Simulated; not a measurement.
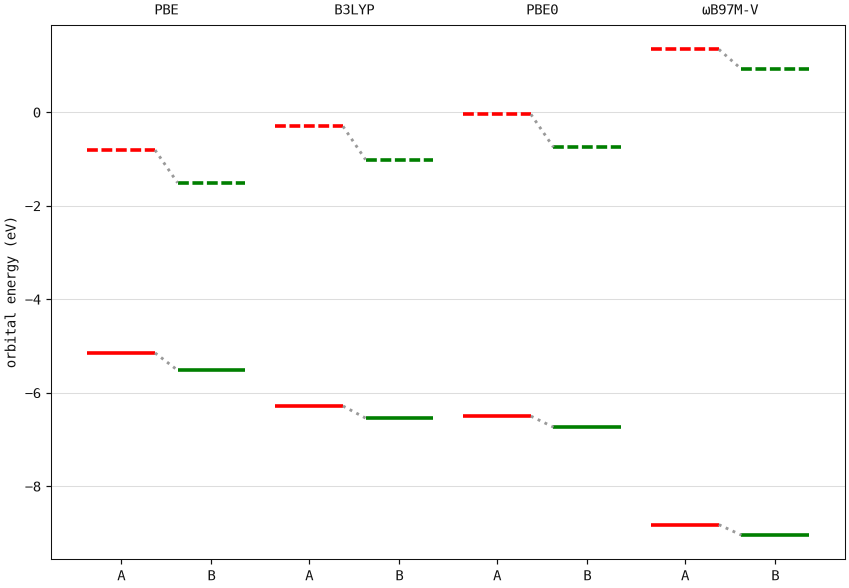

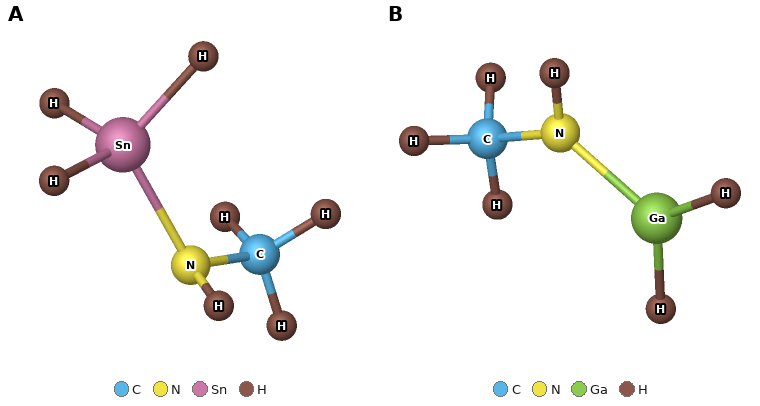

One change: A, CH₇NSn (SMILES C[NH][SnH3]), becomes B, CH₆GaN (SMILES C[NH][GaH2]). SnH₃ on N is replaced by GaH₂. HOMO (solid) and LUMO (dashed) computed in def2-TZVPP at PBE0-D4/def2-TZVP geometries, both minima by their frequencies, gas phase. Empty levels above zero depend strongly on the basis.

Question: What does the change do to HOMO and LUMO?

Answer: PBE: the HOMO falls by 0.37 eV, the LUMO falls by 0.70 eV, and the separation goes from 4.34 to 4.01 eV. B3LYP: the HOMO falls by 0.26 eV, the LUMO falls by 0.71 eV, and the separation goes from 5.98 to 5.53 eV. PBE0: the HOMO falls by 0.24 eV, the LUMO falls by 0.71 eV, and the separation goes from 6.46 to 5.99 eV. ωB97M-V: the HOMO falls by 0.22 eV, the LUMO falls by 0.42 eV, and the separation goes from 10.17 to 9.97 eV.

Question: Do the functionals agree on the effect?

Answer: They agree on the direction for both levels; the HOMO shift lies between −0.37 and −0.22 eV and the LUMO shift between −0.71 and −0.42 eV, while the separations themselves differ by up to 6.0 eV between functionals.

Note: core potentials past krypton; spin-orbit coupling is left out, and with Sn it can shift these values.
